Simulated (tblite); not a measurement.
C$_{3}$H$_{10}$GeO$_{2}$: geometry relaxation (part 1 of 2)

The run: geometry relaxation of C$_{3}$H$_{10}$GeO$_{2}$, SMILES CC(C)(O)[O][GeH3]. Method and program: GFN2-xTB geometry optimisation, gas phase (tblite 0.8.0).

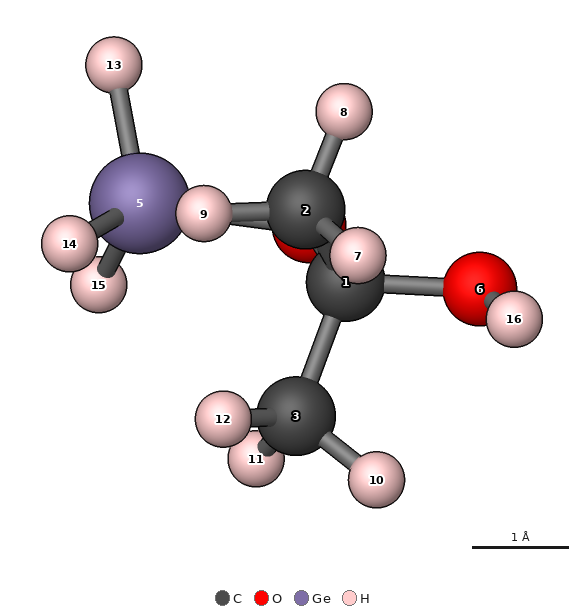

**Figure 1.** The structure as given in the input (ball-and-stick view, seen at a tilt; atoms are numbered from 1 in the order of the input). Sticks mark near contacts. Bond lengths as drawn: C–C 1.49 to 1.50 Å, C–H 1.08 to 1.13 Å, C–O 1.34 to 1.40 Å, Ge–H 1.52 to 1.56 Å, Ge–O 1.79 Å and H–O 0.99 Å.

### Input file
```
{"job": {"kind": "relax", "xc": "GFN2-xTB", "basis": "xTB"}, "charge": 0, "multiplicity": 1}
C     -0.283177    -0.335556    -0.568706
C     -0.882567    -0.808663     0.706430
C     -0.584646     1.133009    -0.662868
O      1.022139    -0.630085    -0.679577
Ge     2.035538     0.044812     0.630532
O     -1.001412    -0.966038    -1.594713
H     -1.994548    -0.682343     0.583285
H     -0.724569    -1.895002     0.791433
H     -0.582967    -0.252441     1.587248
H     -1.465760     1.285954    -1.351116
H      0.256485     1.745333    -1.044362
H     -0.940776     1.517781     0.338945
H      2.903281    -1.066383     1.197413
H      1.191835     0.746356     1.691346
H      3.030802     1.019917    -0.080904
H     -1.985449    -0.889339    -1.510046
```

The first line tells a small driver script what to run in tblite; the rest is the geometry in Å.

Command:
```bash
OMP_NUM_THREADS=1 python <driver script> task.json out
```

### Log
```
step      E/eV     max force
  0    -586.92116    2.714
  1    -587.21503    0.924
  2    -587.29850    0.752
  3    -587.35871    0.701
  4    -587.42342    0.591
  5    -587.46818    0.530
  6    -587.49527    0.420
  7    -587.51619    0.370
  8    -587.53806    0.430
  9    -587.55626    0.411
 10    -587.57097    0.246
 11    -587.58130    0.261
 12    -587.58922    0.255
 13    -587.59663    0.264
 14    -587.60388    0.213
 15    -587.61068    0.198
 16    -587.61699    0.197
 17    -587.62240    0.209
 18    -587.62671    0.164
 19    -587.63052    0.165
 20    -587.63498    0.187
 21    -587.64097    0.274
 22    -587.64820    0.278
 23    -587.65564    0.199
 24    -587.66245    0.180
 25    -587.66811    0.215
 26    -587.67306    0.184
 27    -587.67770    0.155
 28    -587.68179    0.153
 29    -587.68589    0.231
 30    -587.69055    0.244
 31    -587.69454    0.138
 32    -587.69697    0.102
 33    -587.69874    0.104
 34    -587.70113    0.160
 35    -587.70415    0.144
 36    -587.70726    0.175
 37    -587.71026    0.204
 38    -587.71391    0.213
 39    -587.72001    0.247
 40    -587.72571    0.152
 41    -587.72891    0.136
 42    -587.73151    0.143
 43    -587.73466    0.181
 44    -587.74038    0.201
 45    -587.74720    0.235
 46    -587.75268    0.210
 47    -587.75869    0.211
 48    -587.76567    0.317
 49    -587.77730    0.361
 50    -587.78877    0.283
 51    -587.79428    0.128
 52    -587.79676    0.258
 53    -587.79963    0.166
 54    -587.80338    0.159
 55    -587.80834    0.177
 56    -587.81423    0.294
 57    -587.82155    0.372
 58    -587.83331    0.552
 59    -587.84914    0.380
 60    -587.81177    2.275
 61    -587.86727    0.311
 62    -587.87626    0.230
 63    -587.89467    1.162
 64    -587.90755    0.181
 65    -587.91630    0.160
 66    -587.92049    1.038
 67    -587.93310    0.180
 68    -587.93741    0.171
 69    -587.94330    0.423
 70    -587.94820    0.155
 71    -587.95561    0.233
 72    -587.96297    0.238
 73    -587.96599    0.100
 74    -587.96739    0.102
 75    -587.96959    0.154
 76    -587.97114    0.174
 77    -587.97282    0.147
 78    -587.97371    0.098
 79    -587.97434    0.059
 80    -587.97483    0.049
 81    -587.97524    0.048
 82    -587.97553    0.033
 83    -587.97577    0.035
 84    -587.97600    0.042
 85    -587.97621    0.039
 86    -587.97639    0.038
 87    -587.97653    0.033
 88    -587.97667    0.036
 89    -587.97683    0.043
 90    -587.97700    0.036
 91    -587.97713    0.022
 92    -587.97719    0.020
 93    -587.97723    0.020
 94    -587.97726    0.015
 95    -587.97728    0.012
 96    -587.97729    0.013
 97    -587.97731    0.015
 98    -587.97733    0.013
 99    -587.97736    0.014
100    -587.97739    0.016
101    -587.97743    0.019
102    -587.97749    0.020
103    -587.97755    0.028
104    -587.97761    0.036
105    -587.97769    0.043
106    -587.97783    0.058
107    -587.97810    0.090
108    -587.97859    0.115
109    -587.97920    0.100
110    -587.97998    0.090
111    -587.98067    0.105
112    -587.98128    0.127
113    -587.98148    0.215
114    -587.98320    0.148
115    -587.98499    0.117
116    -587.98674    0.230
117    -587.98904    0.123
118    -587.99083    0.104
119    -587.98677    0.379
120    -587.99343    0.103
121    -587.99513    0.116
122    -587.99839    0.294
123    -588.00325    0.148
124    -588.00756    0.154
125    -588.01508    0.294
126    -588.02182    0.161
127    -588.02827    0.239
128    -588.03115    0.254
129    -588.03988    0.153
130    -588.04491    0.175
131    -588.04937    0.147
132    -588.05148    0.127
133    -588.05290    0.087
134    -588.05482    0.086
135    -588.05645    0.073
136    -588.05766    0.072
137    -588.05888    0.073
138    -588.05989    0.085
139    -588.06062    0.066
140    -588.06127    0.055
141    -588.06211    0.056
142    -588.06324    0.066
143    -588.06459    0.076
144    -588.06582    0.077
145    -588.06681    0.083
146    -588.06780    0.082
147    -588.06892    0.069
148    -588.06995    0.066
149    -588.07073    0.065
150    -588.07136    0.053
151    -588.07195    0.047
152    -588.07252    0.049
153    -588.07299    0.049
154    -588.07332    0.046
155    -588.07357    0.046
156    -588.07376    0.032
157    -588.07389    0.024
158    -588.07396    0.018
159    -588.07404    0.020
160    -588.07415    0.025
161    -588.07427    0.027
162    -588.07438    0.029
163    -588.07449    0.027
164    -588.07457    0.022
165    -588.07466    0.020
166    -588.07473    0.021
167    -588.07479    0.024
168    -588.07486    0.027
169    -588.07495    0.031
170    -588.07504    0.028
171    -588.07510    0.018
172    -588.07516    0.020
173    -588.07522    0.023
174    -588.07531    0.030
175    -588.07544    0.035
176    -588.07561    0.028
177    -588.07579    0.029
178    -588.07596    0.032
179    -588.07613    0.030
180    -588.07632    0.030
181    -588.07651    0.031
182    -588.07671    0.037
183    -588.07694    0.037
184    -588.07726    0.042
185    -588.07772    0.047
186    -588.07829    0.063
187    -588.07890    0.066
188    -588.07940    0.075
189    -588.07604    0.265
190    -588.08028    0.066
191    -588.08077    0.068
192    -588.08212    0.226
193    -588.08417    0.070
194    -588.08552    0.082
195    -588.08842    0.176
196    -588.09146    0.125
197    -588.09386    0.107
198    -588.09578    0.136
199    -588.09809    0.130
200    -588.09977    0.105
201    -588.09977    0.105
202    -588.11966    0.096
203    -588.13489    0.144
204    -588.14507    0.223
205    -588.14865    0.138
206    -588.15082    0.067
207    -588.15135    0.091
208    -588.15191    0.098
209    -588.15227    0.050
210    -588.15248    0.032
211    -588.15250    0.026
212    -588.15254    0.008
213    -588.15254    0.016
214    -588.15255    0.007
```

### Trajectory as extended XYZ (Å, eV, eV/Å), 28 frames, from step=0 to step=214
```
16
Properties=species:S:1:pos:R:3:forces:R:3 step=0 energy=-586.92116
C    -0.2832   -0.3356   -0.5687   -1.7390   0.6130  -0.1110
C    -0.8826   -0.8087    0.7064   -2.1950  -1.2710   0.8680
C    -0.5846    1.1330   -0.6629   -1.2880   2.3880   0.0360
O     1.0221   -0.6301   -0.6796    1.5800  -0.2380   0.2900
Ge    2.0355    0.0448    0.6305    1.1430   0.2970  -0.4620
O    -1.0014   -0.9660   -1.5947   -0.4670  -1.0410  -1.3540
H    -1.9945   -0.6823    0.5833    0.7620  -0.0640   0.4290
H    -0.7246   -1.8950    0.7914    0.1750   0.3770   0.2740
H    -0.5830   -0.2524    1.5872    0.1130  -0.2720   0.0440
H    -1.4658    1.2860   -1.3511    0.9420  -0.0030   0.4990
H     0.2565    1.7453   -1.0444   -0.4510  -0.4320   0.2610
H    -0.9408    1.5178    0.3389    0.6450  -0.0860  -0.9950
H     2.9033   -1.0664    1.1974   -0.3370   0.0560  -0.0720
H     1.1918    0.7464    1.6913    0.3810  -0.0820  -0.2660
H     3.0308    1.0199   -0.0809   -0.5490  -0.3220   0.3390
H    -1.9854   -0.8893   -1.5100    1.2830   0.0800   0.2210
16
Properties=species:S:1:pos:R:3:forces:R:3 step=8 energy=-587.53806
C    -0.3624   -0.3144   -0.5501   -0.1890   0.1310  -0.0330
C    -1.0036   -0.8666    0.7257   -0.0300   0.0020   0.1900
C    -0.6519    1.1958   -0.6775    0.0040   0.2560   0.0540
O     1.0015   -0.5849   -0.5779   -0.0390  -0.1050  -0.0140
Ge    2.1173    0.0475    0.5904    0.3800   0.2000   0.0090
O    -0.8981   -0.9925   -1.6572   -0.0630  -0.0850  -0.1590
H    -2.0863   -0.7360    0.7103    0.0950  -0.0810  -0.0330
H    -0.7395   -1.9145    0.8425   -0.1390  -0.0740  -0.1600
H    -0.5976   -0.3371    1.5791   -0.0330   0.1050   0.1900
H    -1.4692    1.3876   -1.3781    0.1060  -0.0990   0.1960
H     0.2322    1.7128   -1.0469   -0.0080  -0.0930  -0.1040
H    -0.8942    1.6123    0.2988   -0.0790   0.0330  -0.0520
H     2.8625   -1.1026    1.1855    0.0110  -0.0350  -0.1180
H     1.3210    0.7448    1.6370    0.0130   0.1810   0.2410
H     3.0178    1.0497   -0.0903   -0.0560  -0.1800   0.0120
H    -1.8555   -0.9344   -1.5571    0.0280  -0.1550  -0.2180
16
Properties=species:S:1:pos:R:3:forces:R:3 step=16 energy=-587.61699
C    -0.3986   -0.2965   -0.5215   -0.0520   0.0860   0.0130
C    -1.0479   -0.8726    0.7434   -0.0740  -0.0210  -0.0030
C    -0.6627    1.2156   -0.6639   -0.0630   0.0910  -0.0360
O     0.9698   -0.5580   -0.4827   -0.0240  -0.1360  -0.1130
Ge    2.1451    0.0820    0.6169    0.1530   0.0370  -0.0770
O    -0.8476   -0.9816   -1.6756    0.0630   0.0150   0.0800
H    -2.1287   -0.7581    0.7408   -0.0420   0.0330  -0.0850
H    -0.7907   -1.9278    0.7962   -0.0620  -0.0290   0.0070
H    -0.6424   -0.3716    1.6226   -0.0220  -0.0140  -0.0760
H    -1.4925    1.3928   -1.3430   -0.0670  -0.0200   0.0170
H     0.2251    1.6810   -1.0904   -0.0750  -0.0150  -0.0090
H    -0.8859    1.6841    0.2942    0.0710  -0.1100  -0.0150
H     2.8693   -1.1220    1.1077    0.0550  -0.0360   0.0260
H     1.4467    0.8206    1.7117    0.0130   0.0880   0.1610
H     3.0467    1.0144   -0.1386   -0.0180  -0.0220  -0.0130
H    -1.8115   -1.0351   -1.6836    0.1440   0.0530   0.1230
16
Properties=species:S:1:pos:R:3:forces:R:3 step=24 energy=-587.66245
C    -0.3931   -0.2916   -0.5072   -0.0260   0.0770   0.0740
C    -1.1232   -0.8740    0.7140   -0.0170  -0.0240  -0.0500
C    -0.6913    1.2124   -0.6624    0.0240   0.0260   0.0130
O     0.9667   -0.5459   -0.3785    0.0040  -0.0020   0.0050
Ge    2.1962    0.1116    0.6472    0.1360   0.0130  -0.0800
O    -0.7634   -0.9783   -1.6839   -0.0690   0.0540   0.1570
H    -2.2003   -0.7206    0.6571    0.0610   0.0840  -0.0100
H    -0.9172   -1.9424    0.7495   -0.0040   0.0210   0.0450
H    -0.7254   -0.4045    1.6165   -0.1150  -0.0740  -0.1050
H    -1.5858    1.3688   -1.2673    0.0600  -0.0620   0.1300
H     0.1507    1.6806   -1.1722   -0.0860  -0.0150   0.0280
H    -0.8295    1.6711    0.3174    0.0680  -0.0050  -0.1090
H     2.9243   -1.1236    1.0625    0.0180   0.0270   0.0650
H     1.6395    0.8910    1.8193    0.0080  -0.0700  -0.0970
H     3.0674    0.9854   -0.2135   -0.0470   0.0390   0.0700
H    -1.7212   -1.0727   -1.6642   -0.0130  -0.0890  -0.1350
16
Properties=species:S:1:pos:R:3:forces:R:3 step=32 energy=-587.69697
C    -0.3961   -0.2829   -0.4673    0.0590  -0.0090   0.0060
C    -1.2178   -0.8768    0.6845    0.0010   0.0370  -0.0380
C    -0.7077    1.2114   -0.6378    0.0200  -0.0380   0.0190
O     0.9528   -0.5385   -0.2471    0.0510  -0.0680   0.0280
Ge    2.2792    0.1266    0.6347   -0.0050   0.0240   0.0070
O    -0.6783   -0.9637   -1.6732    0.0150   0.0270  -0.0230
H    -2.2728   -0.6446    0.5517   -0.0040  -0.0540   0.0450
H    -1.0664   -1.9559    0.7039   -0.0430   0.0850   0.0180
H    -0.8672   -0.4537    1.6246   -0.0450  -0.0270  -0.0310
H    -1.6783    1.3167   -1.1197    0.0250   0.0630   0.0550
H     0.0507    1.6717   -1.2683   -0.0300  -0.0570   0.0070
H    -0.7246    1.7053    0.3316    0.0470  -0.0010  -0.0220
H     3.0028   -1.1130    1.0540    0.0090   0.0470  -0.0880
H     1.8509    0.9141    1.8481   -0.1000   0.0190  -0.0080
H     3.0857    1.0168   -0.2716   -0.0250  -0.0380   0.0070
H    -1.6187   -1.1662   -1.7136    0.0240  -0.0080   0.0190
16
Properties=species:S:1:pos:R:3:forces:R:3 step=40 energy=-587.72571
C    -0.3886   -0.2918   -0.4369    0.0740  -0.0410   0.0350
C    -1.2975   -0.8765    0.6568    0.0140   0.0250  -0.0130
C    -0.6742    1.2058   -0.6003   -0.0020  -0.0490   0.0020
O     0.9372   -0.6003   -0.1333    0.0210   0.0710   0.1010
Ge    2.3007    0.1542    0.6240   -0.1230  -0.0620  -0.0620
O    -0.6042   -0.9257   -1.6795   -0.0360  -0.0060  -0.0330
H    -2.3388   -0.6048    0.4830    0.0580  -0.1010  -0.0500
H    -1.1839   -1.9602    0.6861   -0.0350   0.0940  -0.0340
H    -0.9950   -0.4733    1.6212    0.0290  -0.0060  -0.0230
H    -1.7024    1.3170   -0.9398    0.0290   0.0790  -0.0330
H    -0.0059    1.6243   -1.3504    0.0100  -0.0290   0.0720
H    -0.5592    1.7284    0.3454    0.1170  -0.0060   0.0230
H     3.0898   -1.0615    0.9694   -0.0210   0.0010   0.0360
H     1.8545    0.9373    1.8309    0.0150   0.0140   0.0230
H     3.0700    1.0401   -0.3138   -0.0790   0.0740  -0.0550
H    -1.5083   -1.2457   -1.7285   -0.0710  -0.0580   0.0110
16
Properties=species:S:1:pos:R:3:forces:R:3 step=48 energy=-587.76567
C    -0.4021   -0.3102   -0.4180    0.1670  -0.0970   0.0740
C    -1.3656   -0.8849    0.6225    0.0190  -0.0060  -0.0090
C    -0.5940    1.2042   -0.5509    0.0900  -0.1000  -0.0250
O     0.8937   -0.6692   -0.0216    0.1140   0.0830  -0.1040
Ge    2.2774    0.1942    0.6018   -0.2500  -0.1560  -0.1170
O    -0.6031   -0.8990   -1.6839   -0.1390  -0.0010  -0.0780
H    -2.3921   -0.6252    0.3719   -0.0040   0.0220   0.1220
H    -1.2642   -1.9693    0.6688    0.0430   0.0770  -0.0420
H    -1.0807   -0.4740    1.5890   -0.2090  -0.0140   0.0100
H    -1.6415    1.4100   -0.7704    0.1310   0.1000   0.1020
H     0.0173    1.5573   -1.3783    0.0180  -0.0060  -0.0100
H    -0.2702    1.6959    0.3664   -0.1730   0.0040  -0.0460
H     3.1352   -0.9848    0.9202   -0.0240   0.0900   0.0150
H     1.8194    0.9617    1.8175    0.1040   0.0170   0.0250
H     2.9100    1.1312   -0.3961   -0.0790  -0.0260   0.0220
H    -1.4454   -1.3706   -1.7048    0.1930   0.0140   0.0630
16
Properties=species:S:1:pos:R:3:forces:R:3 step=56 energy=-587.81423
C    -0.4143   -0.3102   -0.4070    0.0630  -0.1170   0.0980
C    -1.4185   -0.8885    0.5951   -0.0920   0.0360   0.0640
C    -0.5120    1.2124   -0.5150   -0.0120  -0.2110   0.0230
O     0.8662   -0.7221    0.0011    0.0800  -0.0210   0.0230
Ge    2.2255    0.2038    0.5699   -0.0180  -0.0380   0.1220
O    -0.6361   -0.8338   -1.6962   -0.2590  -0.0320   0.0360
H    -2.4346   -0.6340    0.3151   -0.1360   0.0200  -0.1370
H    -1.3191   -1.9739    0.6461    0.0780   0.1010  -0.0530
H    -1.2379   -0.4846    1.5871    0.1320   0.0380   0.0170
H    -1.5513    1.4974   -0.6360   -0.0280   0.1150  -0.0100
H     0.0528    1.5068   -1.3972   -0.0020   0.0830   0.0690
H    -0.0871    1.6641    0.3805   -0.1180   0.0720  -0.0650
H     3.1756   -0.8950    0.8855    0.0100  -0.0400  -0.0560
H     1.8738    0.9798    1.8245   -0.0340  -0.0690  -0.0550
H     2.7213    1.1716   -0.4565    0.0430   0.0290  -0.0910
H    -1.3101   -1.5267   -1.6625    0.2920   0.0340   0.0140
16
Properties=species:S:1:pos:R:3:forces:R:3 step=64 energy=-587.90755
C    -0.4473   -0.2817   -0.3781   -0.0440   0.0750  -0.0400
C    -1.4521   -0.8668    0.6220    0.0140   0.0310  -0.0230
C    -0.5309    1.2405   -0.5033   -0.0080  -0.0080   0.0760
O     0.8387   -0.7364    0.0025   -0.1060   0.0150  -0.0610
Ge    2.2309    0.1550    0.5520   -0.0940   0.0870   0.0370
O    -0.7335   -0.7440   -1.6685    0.0120  -0.0910  -0.0820
H    -2.4737   -0.6468    0.3124    0.1030   0.0580   0.0390
H    -1.3173   -1.9487    0.6519    0.0040   0.0530   0.0390
H    -1.2669   -0.4696    1.6172   -0.0300   0.0330  -0.0490
H    -1.5577    1.5381   -0.6996    0.0040  -0.0420   0.0490
H     0.0782    1.5373   -1.3548    0.0310  -0.0240   0.0300
H    -0.1649    1.7318    0.3950   -0.0380  -0.0480   0.0590
H     3.2230   -0.9251    0.8143   -0.0970  -0.0570  -0.0260
H     1.8790    0.9269    1.8032    0.0260  -0.0780  -0.0080
H     2.6945    1.1252   -0.4870    0.0580   0.0500  -0.0880
H    -1.0057   -1.6686   -1.6448    0.1660  -0.0550   0.0480
16
Properties=species:S:1:pos:R:3:forces:R:3 step=72 energy=-587.96297
C    -0.4788   -0.2549   -0.3936    0.0240  -0.0150   0.0420
C    -1.4505   -0.8317    0.6415   -0.0330  -0.0030   0.0480
C    -0.5897    1.2630   -0.5035    0.0180  -0.0650  -0.0300
O     0.8150   -0.6942   -0.0435   -0.0010  -0.0250   0.0250
Ge    2.2283    0.1377    0.5208    0.0010   0.0620  -0.0580
O    -0.7621   -0.7702   -1.6644   -0.0660   0.2280   0.0140
H    -2.4800   -0.6214    0.3627    0.0340   0.0190  -0.0400
H    -1.3034   -1.9092    0.6936   -0.0330  -0.0030   0.0210
H    -1.2470   -0.4108    1.6220    0.0220   0.0420  -0.0030
H    -1.5999    1.5311   -0.7983    0.0050  -0.0080  -0.0010
H     0.1045    1.5920   -1.2725   -0.0020   0.0440  -0.0310
H    -0.3403    1.7402    0.4414   -0.0050  -0.0780   0.0290
H     3.1438   -1.0124    0.7531   -0.0090  -0.0550  -0.0300
H     1.9039    0.8460    1.8085    0.0250   0.0680  -0.0240
H     2.7578    1.0891   -0.5221   -0.0380  -0.0090   0.1020
H    -0.7073   -1.7271   -1.6115    0.0560  -0.2020  -0.0630
16
Properties=species:S:1:pos:R:3:forces:R:3 step=80 energy=-587.97483
C    -0.4777   -0.2680   -0.3863    0.0090  -0.0230  -0.0020
C    -1.4726   -0.8200    0.6399   -0.0150  -0.0090   0.0080
C    -0.5887    1.2487   -0.4935    0.0000  -0.0220   0.0060
O     0.8068   -0.7051   -0.0120    0.0170   0.0120  -0.0050
Ge    2.2279    0.1411    0.5133    0.0200   0.0280  -0.0350
O    -0.7462   -0.7853   -1.6596   -0.0160   0.0040  -0.0160
H    -2.4863   -0.5869    0.3281   -0.0270  -0.0070   0.0100
H    -1.3542   -1.8991    0.7105   -0.0120  -0.0090   0.0140
H    -1.2766   -0.3836    1.6153   -0.0030   0.0120  -0.0040
H    -1.6054    1.5203   -0.7592   -0.0150  -0.0010  -0.0110
H     0.0844    1.5979   -1.2729    0.0230  -0.0090   0.0100
H    -0.3230    1.6987    0.4600    0.0090   0.0270   0.0000
H     3.1283   -1.0262    0.7045    0.0330  -0.0270   0.0210
H     1.9438    0.8709    1.7992    0.0060   0.0060  -0.0020
H     2.7449    1.1045   -0.5210   -0.0420  -0.0150   0.0190
H    -0.6111   -1.7406   -1.6319    0.0160   0.0320  -0.0140
```

The GFN2-xTB geometry optimisation behind this (16 atoms in its input) took 4 s of wall time on one thread of Arm Neoverse V1. The host was shared, so the time is rough.
